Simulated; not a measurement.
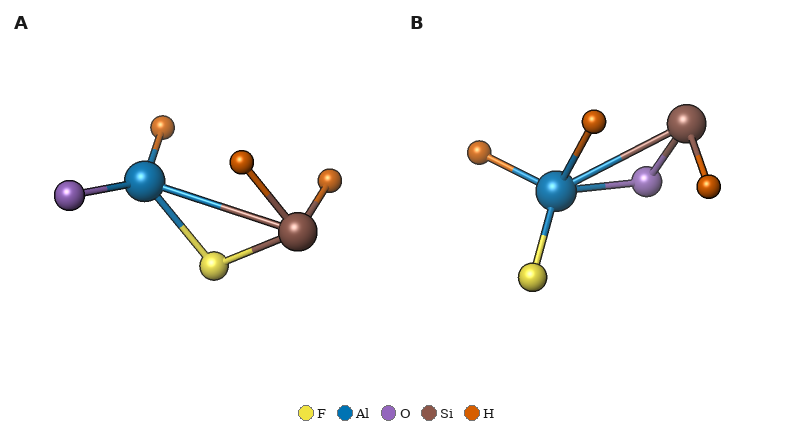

2 stationary structures of one formula. Charge −1, singlet. Geometries: PBE0-D4/def2-TZVPD. Electronic energies: B3LYP-D4/def2-TZVPPD, without zero-point energy. No frequency run is at hand to confirm each as a minimum. Each is one conformer, not always the lowest.

Rank them by energy, lowest first.

B is lowest (C1); A lies 2.308 eV above it (C1).

Give E(B) − E(A) in eV at these levels too: r2SCAN-D4/def2-TZVPPD; B3LYP-D4/def2-TZVPPD; ωB97M-V/def2-TZVPPD; PBE0-D4/def2-TZVPD; PBE0-D4/def2-TZVPPD; PBE-D4/def2-TZVPPD; RHF-CCSD(T) (frozen core)/def2-TZVPPD.

```csv
level,E(B) − E(A) (eV)
r2SCAN-D4/def2-TZVPPD,−2.394
B3LYP-D4/def2-TZVPPD,−2.308
ωB97M-V/def2-TZVPPD,−2.365
PBE0-D4/def2-TZVPD,−2.446
PBE0-D4/def2-TZVPPD,−2.437
PBE-D4/def2-TZVPPD,−2.201
RHF-CCSD(T) (frozen core)/def2-TZVPPD,−2.375
```

Run times: 14 timed runs behind this (inputs of 7 atoms) took 3.4 s to 2.3 min of wall time each (median 6.8 s), on 2 threads of Arm Neoverse V1. The hosts were shared, and the program was a development build.
